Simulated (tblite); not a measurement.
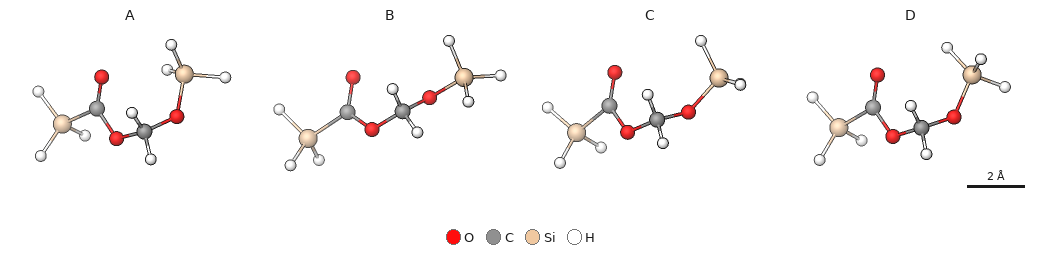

4 geometries from one relaxation of C$_{2}$H$_{8}$O$_{3}$Si$_{2}$, in shuffled order. The picture is a ball-and-stick view, seen from a free direction.

These are results of tblite, GFN2-xTB geometry optimisation, gas phase, not measurements. 

**Put them in the order of the run, from the start to the converged end.**

B, C, D, A. They are steps 0, 101, 152, 182, at +115.7 kJ/mol, +12.0 kJ/mol, +6.42 kJ/mol relative to the last. After 182 geometry steps the energy has fallen by 115.7 kJ/mol. The largest move after the best rigid fit is that of an H atom, 2.80 Å. Largest moves by element: H 2.80 Å, O 1.39 Å, Si 1.00 Å, C 0.91 Å. Some distances before and after: O–Si 1.739 → 1.640 Å, C–Si 1.832 → 1.914 Å, C–O 1.284 → 1.206 Å, C–O 1.388 → 1.341 Å. Among the angles between lasting bonds that change: C–O–Si 104.9° → 129.1°, O–Si–H 112.5° → 96.2°, Si–C–O 120.9° → 109.9°. Groups turn about C–O by about 110°.

Timing: the GFN2-xTB geometry optimisation behind this (15 atoms in its input) needed 1.9 s of wall time on one thread of Arm Neoverse N1, with a peak memory of 0.18 GiB. The host was shared with other jobs, which can slow a run.
